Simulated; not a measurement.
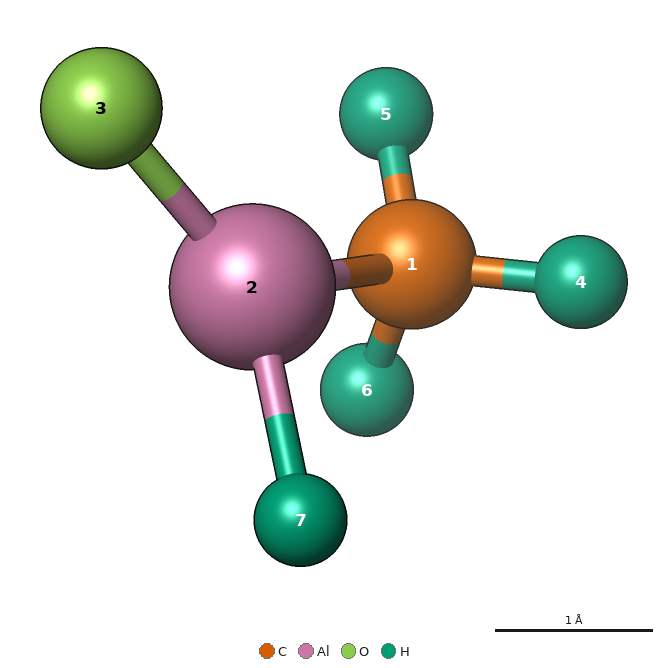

Numbered structure. Charge −1, singlet. The computed structure is the end point of a PBE0-D4/def2-TZVPD optimisation. No frequency run is at hand to confirm it as a minimum.

Give the bond lengths.

```tsv
bond	length (Å)
C1–Al2	2.006
C1–H4	1.099
C1–H5	1.095
C1–H6	1.098
Al2–O3	1.639
Al2–H7	1.645
```

The PBE0-D4/def2-TZVPD relaxation behind this (7 atoms in its input) took 20 s (wall time) on 2 threads of Arm Neoverse V2. The host was shared, so the time is rough. The program was a development build.
